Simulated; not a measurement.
# SnS2/HfS2: short-period superlattices, part 2 of 4

How do the layer thicknesses change the gap of SnS2/HfS2? The crystals are SnS2 1T layers and HfS2 1T layers, on a common net of side 3.655 Å (-0.7 % and +0.7 % against typed lattice constants near PBE's). Layer spacings come from each crystal relaxed along the normal on that net, and the joins take the mean spacing. The stacks are then relaxed. The first steps treat the bulk crystals alone.

PBE+D3(BJ) DFT, plane waves, PAW files (the session's first sound run).

So far, gap on path (eV): step 3 (band edges, strain -0.0068, crystal SnS2 1T layers) 1.26.

## Step 4: Relaxing along the normal, strain 0.0069, crystal HfS2 1T layers

This step: PBE+D3(BJ) DFT, plane waves, PAW files.

System of this step: HfS2. It takes space group P-3m1 (No. 164, trigonal). The conventional cell has a = 3.655 Å, b = 3.655 Å, c = 5.850 Å, α = 90.00°, β = 90.00°, γ = 120.00°. Nearest to S lie 3 Hf at 2.56 Å. Hf has 6 S at 2.56 Å nearest. Farther neighbours and most contacts between anions are not listed.

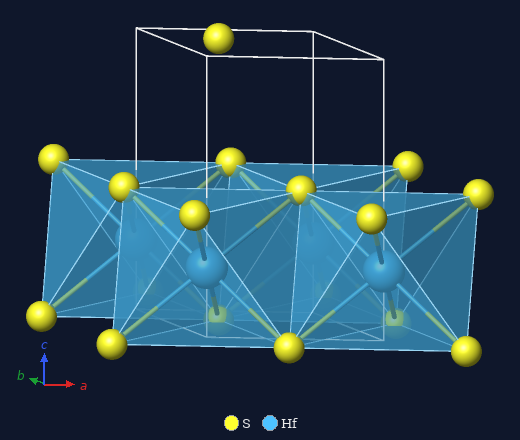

The cell of this step (sulfur yellow, hafnium blue). Bonds to atoms that aren't drawn are left out. Some periodic images of atoms are drawn too.

The crystal is held to the common net and relaxed along the normal.

File input.yaml:

```yaml
crystal:
  lattice:
    - [3.655, 0.0, 0.0]
    - [-1.8275, 3.1653228508, 0.0]
    - [0.0, 0.0, 5.85]
  atoms:
    - { symbol: S, position: [0.3333333333, 0.6666666667, 0.0] }
    - { symbol: Hf, position: [0.0, 0.0, 0.2478632479] }
    - { symbol: S, position: [0.6666666667, 0.3333333333, 0.4957264957] }
kpoints:
  mp_grid: { grid: [8, 8, 4] }
scf:
  occupations: { method: fixed }
  max_iter: 120
hamiltonian:
  xc: pbe
  dispersion: d3bj
output: {}
relax:
  f_tol: 0.01
  max_steps: 40
  cell: { fix: [a, b, angles] }
```

Launch:

```
$ dft run input.yaml --threads 4 --pin off --max-ram 8192MiB --backend cpu --events-out ev --progress --plain --runs-dir out
```

Numbers of over 12 decimals in the logs are rounded to 6 here.

The program printed:

```text
[...]
Crystal: 3 atoms, lattice volume = 67.680 Å³
Basis set: ecut = 420 eV, 1315 PW (Γ), exchange–correlation on 50×50×80 points (8 copies of the dense FFT grid, shifted against one another)
Bands: 23, of which v1, the nominal top of the filled ones, is band 19 counted from 1 (18 counted from 0)
Symmetry: 12 space group operations
[...]
k-points: 35 of 256
[...]
SCF iter   1: F=—  HF=-17531.145457 eV  |F-HF|=—  |Δ(HF+E_count)|=         —  Δρ=1.43e-3  dr2=7.51e-4  ethr=1.77e-3  ⟨swp⟩=4.9  Hψ=3019  notcnv=0  defer=70
[...]
SCF iter   7: F=-17531.145509 eV  HF=-17531.145509 eV  |F-HF|=1.31e-8  |Δ(HF+E_count)|=   4.28e-7  Δρ=7.16e-6  dr2=6.19e-8  ethr=2.63e-10  ⟨swp⟩=4.9  Hψ=2940  notcnv=0
SCF 1 converged in 7 iterations: F = -17531.145509 eV  dr2 = 6.19e-8
[...]
relax step   1: F+E_penalty+E_count = -17531.14550909 eV  Δ(F+E_penalty+E_count) = +0.000e0 eV  max|allowed force component| = 1.533e-1 eV/Å  Δτ_max = 0.0000 Å  P = -2.408 GPa  Ω = 67.680 Å³  fix = [a, b, alpha, beta, gamma]  reactions: a -2.805, b -2.805 GPa  (7 SCF iters, dr2 threshold 1.00e-7 eV, accepted)
Crystal: 3 atoms, lattice volume = 66.703 Å³
Basis set: ecut = 420 eV, 1291 PW (Γ), exchange–correlation on 50×50×80 points (8 copies of the dense FFT grid, shifted against one another)
[...]
SCF iter   6: F=-17531.147822 eV  HF=-17531.147822 eV  |F-HF|=1.74e-7  |Δ(HF+E_count)|=   2.11e-6  Δρ=1.10e-5  dr2=1.04e-7  ethr=7.89e-10  ⟨swp⟩=5.0  Hψ=3138  notcnv=0
SCF 2 converged in 6 iterations: F = -17531.147822 eV  dr2 = 1.04e-7
relax step   2: F+E_penalty+E_count = -17531.14782219 eV  Δ(F+E_penalty+E_count) = -2.313e-3 eV  max|allowed force component| = 1.756e-1 eV/Å  Δτ_max = 0.0086 Å  P = -0.703 GPa  Ω = 66.703 Å³  energy of the carried Pulay correction = +1.363e-4 eV  fix = [a, b, alpha, beta, gamma]  reactions: a -1.478, b -1.478 GPa  (6 SCF iters, dr2 threshold 3.00e-7 eV, accepted)
Crystal: 3 atoms, lattice volume = 66.294 Å³
[...]
SCF iter   6: F=-17531.150566 eV  HF=-17531.150566 eV  |F-HF|=4.45e-8  |Δ(HF+E_count)|=   6.84e-7  Δρ=7.42e-6  dr2=5.22e-8  ethr=7.89e-10  ⟨swp⟩=4.7  Hψ=2943  notcnv=0
SCF 3 converged in 6 iterations: F = -17531.150566 eV  dr2 = 5.22e-8
relax step   3: F+E_penalty+E_count = -17531.15056579 eV  Δ(F+E_penalty+E_count) = -2.744e-3 eV  max|allowed force component| = 1.509e-4 eV/Å  Δτ_max = 0.0221 Å  P = -1.402 GPa  Ω = 66.294 Å³  energy of the carried Pulay correction = +1.939e-4 eV  fix = [a, b, alpha, beta, gamma]  reactions: a -2.128, b -2.128 GPa  (6 SCF iters, dr2 threshold 3.00e-7 eV, accepted)
[...]
SCF iter   7: F=-17531.150376 eV  HF=-17531.150376 eV  |F-HF|=7.28e-12  |Δ(HF+E_count)|=  2.91e-11  Δρ=5.23e-8  dr2=1.38e-12  ethr=1.00e-12  ⟨swp⟩=5.8  Hψ=3509  notcnv=0
SCF 4 converged in 7 iterations: F = -17531.150376 eV  dr2 = 1.38e-12
relax step   4: F+E_penalty+E_count = -17531.15037643 eV  Δ(F+E_penalty+E_count) = +1.894e-4 eV  max|allowed force component| = 2.635e-4 eV/Å  Δτ_max = 0.0000 Å  P = -1.402 GPa  Ω = 66.294 Å³  fix = [a, b, alpha, beta, gamma]  reactions: a -2.128, b -2.128 GPa  stress off target by 4.81e-2 GPa on what of the cell is left free  SCF on the basis re-selected at this cell (its energy is not comparable with the rows above)  (7 SCF iters)
[...]
SCF converged after 7 iterations
Free energy (F): -17531.150376 eV
[...]
Internal energy: -17531.150376 eV  (E = F + TS)
E sigma→0 (E₀):  -17531.150376 eV
Fermi energy:    9.425339 eV
[...]
--- Forces (eV/Å), atoms counted from 1 ---
  atom   1  S     -0.00000000    -0.00000000    -0.00026353
  atom   2  Hf     0.00000000    -0.00000000     0.00000000
  atom   3  S     -0.00000000     0.00000000     0.00026353
  max |Σ_I F_I| component: 1.85e-17 eV/Å
--- Stress (GPa, compression-positive) ---
       -2.127600       0.000000       0.000000
       -0.000000      -2.127600      -0.000000
        0.000000      -0.000000       0.048060
  P = ⅓ Tr σ = -1.4024 GPa (-14.024 kbar)
--- Relaxed structure (3 steps of the walk, 3 accepted, 1 SCFs on fresh bases) ---
[...]
cell:  # Å, volume = 66.2942 Å³
    - [3.655000, 0, 0]
    - [-1.827500, 3.165323, 0]
    - [0, 0, 5.730203]
  atoms:
    - { symbol: S, position: [0.333333, 0.666667, -0.0023033] }
    - { symbol: Hf, position: [0, 0, 0.247863] }
    - { symbol: S, position: [0.666667, 0.333333, 0.498030] }
```

The job ended after 3.4 s (4 threads of Arm Neoverse V1, shared host; peak memory 0.4 GiB).

Step by step:

```
step  energy less that of the first step (eV)  largest force component (eV/Å)  pressure (GPa)  volume (Å³)
   1                                   0.0000                          0.1533           -2.41        67.68
   2                                  -0.0023                          0.1756           -0.70        66.70
   3                                  -0.0051                          0.0002           -1.40        66.29
  4*                                  -0.0049                          0.0003           -1.40        66.29
```

Relaxation steps marked * repeat the geometry before them on a plane-wave basis chosen anew for their cell, so energy and pressure can jump there.

Forces are held to the 12 operations that the run works with; a distortion that breaks them can't arise in this run.

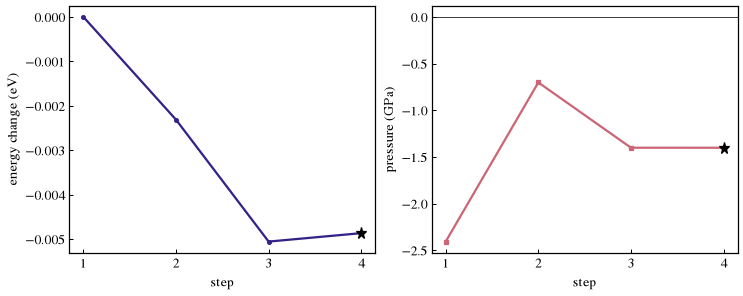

Energy and pressure along the relaxation. Stars mark steps on a basis chosen anew.

```
conventional cell, symmetrised  before  after  change
                         a (Å)   3.655  3.655  -0.0 %
                         b (Å)   3.655  3.655  -0.0 %
                         c (Å)   5.850  5.730  -2.0 %
              volume (Å³/atom)   22.56  22.10  -2.0 %
```

The atoms that moved most (Å, as changes of fractional coordinates times the final cell):

```
atom     dx     dy      dz  length
  S3  0.000  0.000   0.013   0.013
  S1  0.000  0.000  -0.013   0.013
```

Final coordinates:

```xyz
3
Lattice="3.6550 0.0000 0.0000 -1.8275 3.1653 0.0000 0.0000 0.0000 5.7302" Properties=species:S:1:pos:R:3 pbc="T T T"
S     0.0000    2.1102   -0.0132
Hf    0.0000    0.0000    1.4203
S     1.8275    1.0551    2.8538
```

This step gave:

| Property | Result |
| --- | --- |
| free energy | -17531.1504 eV |
| Fermi energy | 9.425 eV |
| pressure | -1.402 GPa |

The relaxation ends with a largest force component of 2.6e-4 eV/Å.

## Step 5: The bulk crystal and its band edges, strain 0.0069, crystal HfS2 1T layers

This step: PBE DFT, plane waves, PAW files.

The band edges of the next crystal.

File input.yaml:

```yaml
crystal:
  lattice:
    - [3.655, 0.0, 0.0]
    - [-1.8275, 3.1653228508, 0.0]
    - [0.0, 0.0, 5.7302025531]
  atoms:
    - { symbol: S, position: [0.3333333333, 0.6666666667, -0.0023032994] }
    - { symbol: Hf, position: [0.0, 0.0, 0.2478632479] }
    - { symbol: S, position: [0.6666666667, 0.3333333333, 0.4980297952] }
kpoints:
  mp_grid: { grid: [8, 8, 4] }
  band_path: { path: [VBM, CBM], npoints: 24 }
scf:
  occupations: { method: fixed }
  max_iter: 120
hamiltonian:
  xc: pbe
output:
  eigenvalues: true
checkpoint:
  write: HfS2.run
  compress: false
  write_wavefunctions: false
```

The program printed:

```text
[...]
Crystal: 3 atoms, lattice volume = 66.294 Å³
Basis set: ecut = 420 eV, 1291 PW (Γ)
Bands: 23, of which v1, the nominal top of the filled ones, is band 19 counted from 1 (18 counted from 0)
Symmetry: 12 space group operations
[...]
k-points: 35 of 256
[...]
SCF iter   1: F=—  HF=-17530.150098 eV  |F-HF|=—  |Δ(HF+E_count)|=         —  Δρ=1.49e-3  dr2=8.58e-4  ethr=1.77e-3  ⟨swp⟩=4.9  Hψ=3034  notcnv=0  defer=68
[...]
SCF iter   7: F=-17530.149995 eV  HF=-17530.149995 eV  |F-HF|=2.37e-8  |Δ(HF+E_count)|=   3.54e-7  Δρ=5.34e-6  dr2=3.18e-8  ethr=2.63e-10  ⟨swp⟩=5.1  Hψ=2748  notcnv=0
SCF 1 converged in 7 iterations: F = -17530.149995 eV  dr2 = 3.18e-8
[...]
SCF converged after 7 iterations
Free energy (F): -17530.149995 eV
[...]
Internal energy: -17530.149995 eV  (E = F + TS)
E sigma→0 (E₀):  -17530.149995 eV
Fermi energy:    9.425415 eV
[...]
--- Band table (eV; the first three rows and the last of 35) ---
  k-point 0: bands = [... 15 lower, 6.3892, 9.1248, 9.1248, 9.4254, 11.1775, 11.1775, 11.8578, 14.5327]
  k-point 1: bands = [... 15 lower, 6.4164, 8.4785, 9.0342, 9.0342, 11.1482, 11.1482, 12.0044, 14.7913]
  k-point 2: bands = [... 15 lower, 6.4449, 7.3801, 8.9460, 8.9460, 11.1183, 11.1183, 12.0548, 15.0838]
  k-point 34: bands = [... 15 lower, 6.0959, 6.8547, 7.4328, 7.7331, 11.6319, 12.6099, 12.8058, 14.9364]
```

It took 2.5 s on 4 threads; peak memory 0.36 GiB; 8.7 s of CPU time.

This step gave:

```
free energy         : -17530.1500 eV
gap on the k-mesh   : 0.9186 eV
gap on path         : 0.9186 eV, by band count; negative where bands overlap
edge places on path : 0, 1.134 1/A along the path
```

Electronic bands along the path, in eV, zero at the Fermi level (highest filled level under fixed occupations); v1 is the highest filled band, c1 the lowest empty one:

```
point     v4     v3     v2     v1    c1    c2    c3    c4
  VBM  -3.04  -0.30  -0.30   0.00  1.75  1.75  2.43  5.11
  CBM  -2.87  -2.48  -1.28  -0.97  0.92  3.73  3.79  5.49
```

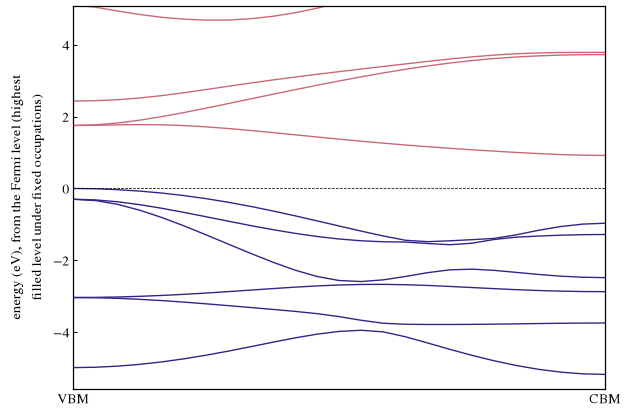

Electronic bands along the path; lines of filled and empty bands in two colours.

The searched edges give 0.919 eV, as on the mesh.

## Step 6: Relaxation, stack SnS2 12 / HfS2 6, atomic layers of each crystal 12×6

This step: PBE+D3(BJ) DFT, plane waves, PAW files.

System of this step: SnS2 (12) / HfS2 (6). The cell holds 18 atoms: 12 S, 4 Sn and 2 Hf. Cell: a = 3.655 Å, b = 3.655 Å, c = 34.780 Å, α = 90.0°, β = 90.0°, γ = 120.0°. Regions: 0: SnS2, 12 atoms (8 S and 4 Sn); 1: HfS2, 6 atoms (4 S and 2 Hf). The structure's axis is c.

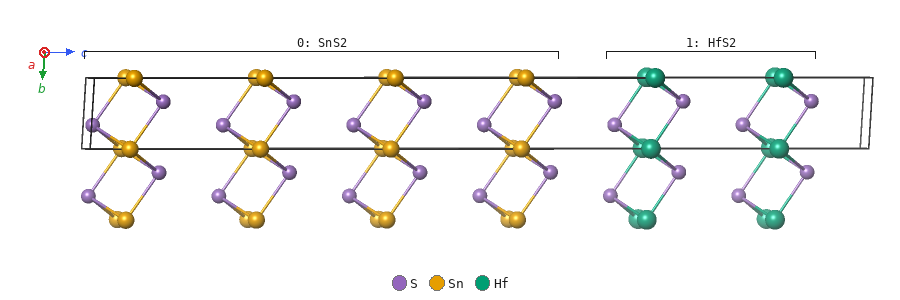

The cell of this step (sulfur purple, tin orange, hafnium teal). 1×2×1 cells are drawn. Some periodic images of atoms are drawn too.

The stack is relaxed at a fixed cell, since the spacings at the joins were only estimated. The total length stays as laid.

File input.yaml:

```yaml
crystal:
  lattice:
    - [3.655, 0.0, 0.0]
    - [-1.8275, 3.1653228508, 0.0]
    - [0.0, 0.0, 34.7798311682]
  atoms:
    - { symbol: S, position: [0.3333333333, 0.6666666667, 0.0] }
    - { symbol: Sn, position: [0.0, 0.0, 0.0426503107] }
    - { symbol: S, position: [0.6666666667, 0.3333333333, 0.0853006213] }
    - { symbol: S, position: [0.3333333333, 0.6666666667, 0.1676217601] }
    - { symbol: Sn, position: [0.0, 0.0, 0.2102720707] }
    - { symbol: S, position: [0.6666666667, 0.3333333333, 0.2529223814] }
    - { symbol: S, position: [0.3333333333, 0.6666666667, 0.3352435201] }
    - { symbol: Sn, position: [0.0, 0.0, 0.3778938308] }
    - { symbol: S, position: [0.6666666667, 0.3333333333, 0.4205441415] }
    - { symbol: S, position: [0.3333333333, 0.6666666667, 0.5028652802] }
    - { symbol: Sn, position: [0.0, 0.0, 0.5455155909] }
    - { symbol: S, position: [0.6666666667, 0.3333333333, 0.5881659015] }
    - { symbol: S, position: [0.3333333333, 0.6666666667, 0.6704881511] }
    - { symbol: Hf, position: [0.0, 0.0, 0.7117047108] }
    - { symbol: S, position: [0.6666666667, 0.3333333333, 0.7529212706] }
    - { symbol: S, position: [0.3333333333, 0.6666666667, 0.835244631] }
    - { symbol: Hf, position: [0.0, 0.0, 0.8764611907] }
    - { symbol: S, position: [0.6666666667, 0.3333333333, 0.9176777504] }
kpoints:
  mp_grid: { grid: [8, 8, 2] }
scf:
  occupations: { method: fixed }
  max_iter: 120
hamiltonian:
  xc: pbe
  dispersion: d3bj
output:
  eigenvalues: false
  forces: true
relax:
  f_tol: 0.02
  max_steps: 40
```

The program printed:

```text
settings of this run that can trade accuracy for cost: output.eigenvalues: false. Do not mix this run's numbers with those of runs without the same settings; the input reference describes each key
[...]
Crystal: 18 atoms, lattice volume = 402.377 Å³
Basis set: ecut = 420 eV, 7725 PW (Γ), exchange–correlation on 50×50×480 points (8 copies of the dense FFT grid, shifted against one another)
Bands: 108, of which v1, the nominal top of the filled ones, is band 90 counted from 1 (89 counted from 0)
Symmetry: 12 space group operations
[...]
k-points: 20 of 128
[...]
SCF iter   1: F=—  HF=-66383.892508 eV  |F-HF|=—  |Δ(HF+E_count)|=         —  Δρ=1.25e-3  dr2=7.52e-3  ethr=1.77e-3  ⟨swp⟩=5.0  Hψ=6842  notcnv=0  defer=296
[...]
SCF iter   6: F=-66383.895186 eV  HF=-66383.895188 eV  |F-HF|=1.70e-6  |Δ(HF+E_count)|=   5.24e-7  Δρ=1.47e-5  dr2=3.00e-6  ethr=5.56e-9  ⟨swp⟩=4.0  Hψ=7065  notcnv=0
SCF 1 converged in 6 iterations: F = -66383.895186 eV  dr2 = 3.00e-6
[...]
relax step   1: F+E_penalty+E_count = -66383.89518650 eV  Δ(F+E_penalty+E_count) = +0.000e0 eV  max|allowed force component| = 1.287e-2 eV/Å  Δτ_max = 0.0000 Å  (6 SCF iters, dr2 threshold 1.00e-5 eV, accepted)
[...]
SCF iter   4: F=-66383.895189 eV  HF=-66383.895189 eV  |F-HF|=7.35e-9  |Δ(HF+E_count)|=   2.31e-7  Δρ=2.19e-6  dr2=5.52e-8  ethr=5.56e-11  ⟨swp⟩=4.0  Hψ=6659  notcnv=0
SCF 2 converged in 4 iterations: F = -66383.895189 eV  dr2 = 5.52e-8
relax step   2: F+E_penalty+E_count = -66383.89518869 eV  Δ(F+E_penalty+E_count) = -2.194e-6 eV  max|allowed force component| = 1.256e-2 eV/Å  Δτ_max = 0.0000 Å  (4 SCF iters, accepted)
SCF converged after 4 iterations
Free energy (F): -66383.895189 eV
[...]
Internal energy: -66383.895189 eV  (E = F + TS)
E sigma→0 (E₀):  -66383.895189 eV
Fermi energy:    7.646284 eV
[...]
--- Forces (eV/Å), atoms counted from 1 ---
  atom   1  S      0.00000000     0.00000000     0.01028580
  atom   2  Sn    -0.00000000     0.00000000    -0.00571803
  atom   3  S     -0.00000000    -0.00000000    -0.00084681
  atom   4  S      0.00000000     0.00000000    -0.00143915
  atom   5  Sn     0.00000000    -0.00000000     0.00011883
  atom   6  S      0.00000000    -0.00000000    -0.00052863
  atom   7  S      0.00000000     0.00000000     0.00052863
  atom   8  Sn    -0.00000000     0.00000000    -0.00011883
  atom   9  S      0.00000000    -0.00000000     0.00143915
  atom  10  S     -0.00000000     0.00000000     0.00084681
  atom  11  Sn     0.00000000    -0.00000000     0.00571803
  atom  12  S      0.00000000    -0.00000000    -0.01028580
  atom  13  S      0.00000000    -0.00000000    -0.01255854
  atom  14  Hf     0.00000000     0.00000000     0.00935366
  atom  15  S     -0.00000000     0.00000000     0.00011598
  atom  16  S      0.00000000    -0.00000000    -0.00011598
  atom  17  Hf    -0.00000000    -0.00000000    -0.00935366
  atom  18  S      0.00000000     0.00000000     0.01255854
  max |Σ_I F_I| component: 1.85e-17 eV/Å
--- Relaxed structure (2 steps of the walk, 2 accepted, 0 SCFs on fresh bases) ---
  F+E_penalty+E_count = -66383.89518869 eV   max|allowed force component| = 1.256e-2 eV/Å
  atoms:
    - { symbol: S, position: [0.333333, 0.666667, 1.666665532436736e-11] }
    - { symbol: Sn, position: [0.0, 0.0, 0.042650] }
    - { symbol: S, position: [0.666667, 0.333333, 0.085301] }
    - { symbol: S, position: [0.333333, 0.666667, 0.167622] }
    - { symbol: Sn, position: [0.0, 0.0, 0.210272] }
    - { symbol: S, position: [0.666667, 0.333333, 0.252922] }
    - { symbol: S, position: [0.333333, 0.666667, 0.335244] }
    - { symbol: Sn, position: [0.0, 0.0, 0.377894] }
    - { symbol: S, position: [0.666667, 0.333333, 0.420544] }
    - { symbol: S, position: [0.333333, 0.666667, 0.502865] }
    - { symbol: Sn, position: [0.0, 0.0, 0.545516] }
    - { symbol: S, position: [0.666667, 0.333333, 0.588166] }
    - { symbol: S, position: [0.333333, 0.666667, 0.670488] }
    - { symbol: Hf, position: [0.0, 0.0, 0.711705] }
    - { symbol: S, position: [0.666667, 0.333333, 0.752921] }
    - { symbol: S, position: [0.333333, 0.666667, 0.835245] }
    - { symbol: Hf, position: [0.0, 0.0, 0.876461] }
    - { symbol: S, position: [0.666667, 0.333333, 0.917678] }
[...]
```

Wall time 18 s (4 threads); peak memory 1.6 GiB; 69 s of CPU time.

No atom moved by 0.005 Å in the relaxation.

This step gave:

- free energy: -66383.8952 eV
- Fermi energy: 7.646 eV

The largest force component on a free atom ends at 0.013 eV/Å.

(Part 2 of 4 ends here.)

[Logs are printed without paths, hosts, clocks, repeated set-up lines and the standing remarks that a program may print on its own settings, such as how far it seeks lower states.]

[Hosts, paths, dates, database ids (printed as entryN), source tags and the programs' standing remarks are cut or masked in the printed files.]
